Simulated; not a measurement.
System: Pd(111).

The structure is that after relaxation.

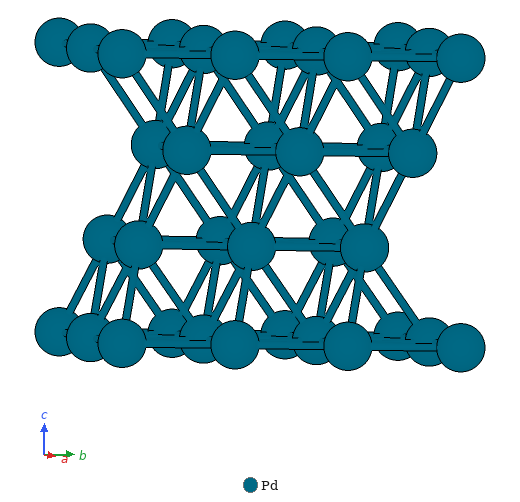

The structure (palladium blue). 2×3×1 cells are drawn. Some periodic images of atoms are drawn too.

The cell holds 4 atoms: 4 Pd. Cell: a = 2.751 Å, b = 2.751 Å, c = 24.738 Å, α = 90.0°, β = 90.0°, γ = 60.0°. Vacuum lies along c.

```
Pd
1.0
     2.75065    0.00000    0.00000
     1.37532    2.38213    0.00000
     0.00000    0.00000   24.73768
Pd
4
Cartesian
  0.0000 0.0000 9.0000
  1.3753 0.7940 11.2459
  2.7506 1.5881 13.5399
  0.0000 0.0000 15.8436
```

Computed with an electronic-structure code: plane-wave DFT, PBE, built-in PAW. Run with cutoff 420 eV, 12×12×1 k-mesh, smearing width 0.1 eV, metal Pd, face 111, adsorbate Cl, site fcc, 4 layers, coverage 0, PAW set soft 2. Values taken over the cell's volume include its vacuum.

Running mean over 2.246 Å of the planar mean; the ramp of the sawtooth is left out.

Give the electron's electrostatic potential energy less the Fermi level against z at this level of theory.

In the vacuum the potential turns flat, and its height over the Fermi level, 5.27 eV, is the work function of the face beside that plateau.

Table of electron's electrostatic potential energy less the Fermi level by z:

```csv
z (Å),electron's electrostatic potential energy less the Fermi level (eV)
4,5.25
6,5.19
8,-3.11
10,-8.48
12,-8.24
14,-8.28
16,-8.01
18,4.73
20,5.27
```

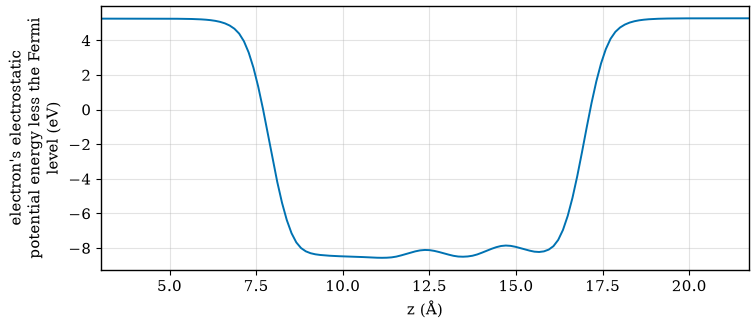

Electron's electrostatic potential energy less the Fermi level against z.

Wall times in the study that this comes from, which may hold more runs than are used here (PBE, cutoff 420 eV), all on 4 threads of Arm Neoverse V1, shared host:

| run | formula | atoms | k-mesh | wall time |
| --- | --- | --- | --- | --- |
| relaxation of atoms | Pd | 4 | 12×12×1 | 11 s |
| relaxation of atoms | Pd36Cl | 37 | 4×4×1 | 9.8 min |
| relaxation of atoms and DOS | Pd16Cl | 17 | 6×6×1 | 2.1 min |
| relaxation of atoms and DOS | Pd8Cl | 18 | 6×6×1 | 6.1 min |
| relaxation of atoms | Pd4Cl | 5 | 12×12×1 | 22 s |

[Logs are printed without paths, hosts, clocks, repeated set-up lines and the standing remarks that a program may print on its own settings, such as how far it seeks lower states.]

[Hosts, paths, dates, database ids (printed as entryN), source tags and the programs' standing remarks are cut or masked in the printed files.]

[Maps of the electrostatic potential energy from the program leave out the sawtooth potential of an applied field or a dipole correction, so their vacuum need not be flat; planar profiles and work functions include it.]
